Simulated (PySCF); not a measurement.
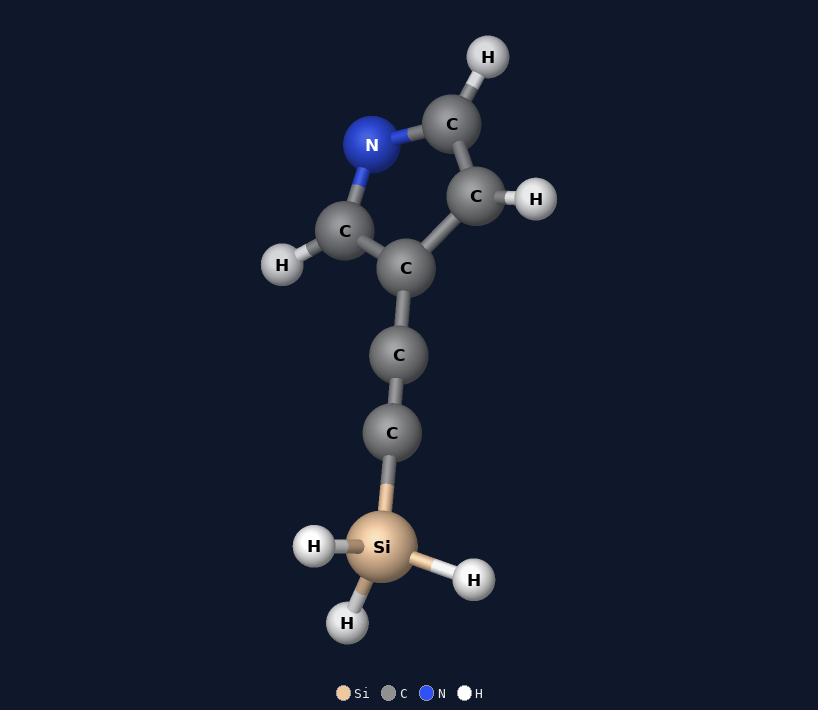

The species has charge −1 and is a spin singlet. The geometry was computed by an optimisation with GFN2-xTB. No frequency run is at hand to confirm it as a minimum. Method: CAM-B3LYP/def2-SVPD, gas phase (PySCF 2.14.0).

What does the calculation give?

The species is C6H6NSi(-) (`[SiH3]C#Cc1cc[n-]c1`).
- HOMO energy (Kohn–Sham orbital): −2.39 eV
- mean static polarisability: 127.2 bohr³

The geometry is semi-empirical. Around Si such bond lengths and angles can be off by a tenth of an ångström or more and by several degrees, and values that hang on the shape move with them.

The TDDFT CAM-B3LYP/def2-SVPD run behind this (14 atoms in its input) took 39 s on one thread of Arm Neoverse V1, with a peak memory of 0.97 GiB. The host was shared with other jobs, which can slow a run.
